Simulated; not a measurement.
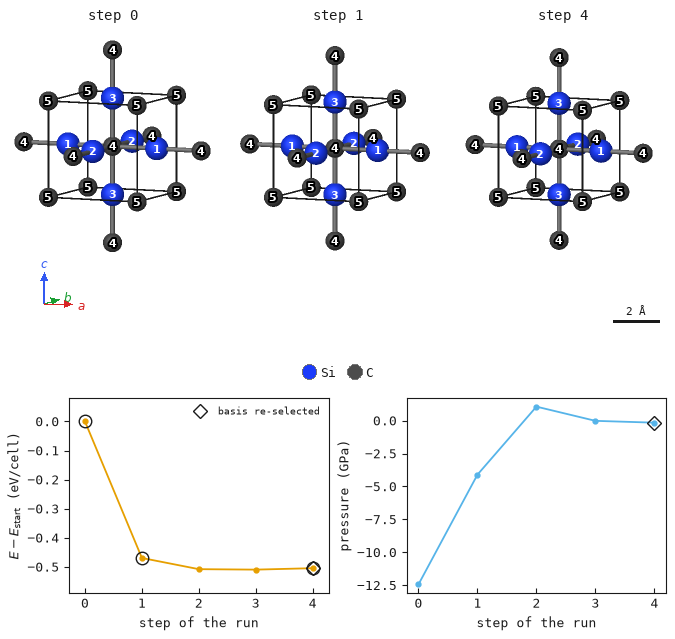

Frames of a relaxation of solid Si3C2 (a generated structure, set up in Pm-3m) (coarse preliminary run), marked on the history of the run. A ball-and-stick model of the cell of the calculation, seen slightly off an axis.

All numbers below come from DFT PBE, scalar-relativistic, plane waves, PAW.

Input file:
```yaml
crystal:
  lattice:
    - [4.23551131, 0.0, 0.0]
    - [0.0, 4.23551131, 0.0]
    - [0.0, 0.0, 4.23551131]
  atoms:
    - { symbol: Si, position: [0.0, 0.5, 0.5] }
    - { symbol: Si, position: [0.5, 0.0, 0.5] }
    - { symbol: Si, position: [0.5, 0.5, 0.0] }
    - { symbol: C, position: [0.5, 0.5, 0.5] }
    - { symbol: C, position: [0.0, 0.0, 0.0] }
basis:
  ecutwfc: 420
kpoints:
  mp_grid: { grid: [4, 4, 4] }
hamiltonian:
  xc: pbe
scf:
  occupations: { method: gaussian, width: 0.1 }
  lower_state_search: "off"
output:
  forces: true
  stress: true
  eigenvalues: true
relax:
  adjacent_minimum: "off"
  f_tol: 0.04
  max_steps: 70
  cell: { stress_tol: 0.4 }
```

Command:
```bash
dft run input.yaml --threads 1 --pin off --max-ram 2560MiB --backend cpu --events-out ev --progress --plain --runs-dir out
```

Describe the path.

Answer. No atom moves by more than 0.005 Å relative to the cell. The drawn cell changes as follows: a = b = c 4.236 → 4.014 Å (−5.2 %); the volume changes by −14.9 %. Among the contacts that change: Si1–C4 2.118 → 2.007 Å. The space group stays Pm-3m (No. 221). The energy falls by 0.504 eV per cell of the calculation in 3 accepted moves (4 points after the start). All forces vanish by symmetry, so only the cell relaxes. Pressure: −12.44 GPa at the start and −0.16 GPa at the end. The SCF was repeated once at an unchanged geometry on a basis and grid sized afresh for the cell, which shifted the energy by 4.9 meV per cell of the calculation at most. The run took 7.8 s on 1 thread of Arm Neoverse N1, on a shared host, peak memory 0.3 GiB. Energy changes below include the shifts from bases selected anew. From step 0 to 1: volume −11.2 %, energy −0.469 eV per cell of the calculation. From step 1 to 4: volume −4.2 %, energy −35.1 meV per cell of the calculation.

```json
{"step": "0", "E − E(0), meV/atom": "0.00", "pressure, GPa": "-12.44", "volume, Å³/atom": "15.197", "note": ""}
{"step": "1", "E − E(0), meV/atom": "-93.88", "pressure, GPa": "-4.10", "volume, Å³/atom": "13.500", "note": ""}
{"step": "2", "E − E(0), meV/atom": "-101.57", "pressure, GPa": "1.06", "volume, Å³/atom": "12.797", "note": ""}
{"step": "3", "E − E(0), meV/atom": "-101.88", "pressure, GPa": "-0.02", "volume, Å³/atom": "12.935", "note": ""}
{"step": "4", "E − E(0), meV/atom": "-100.90", "pressure, GPa": "-0.16", "volume, Å³/atom": "12.935", "note": "same geometry, new basis"}
```

Limits of the set-up: the k-point mesh may be coarse for a cell with partly filled bands.
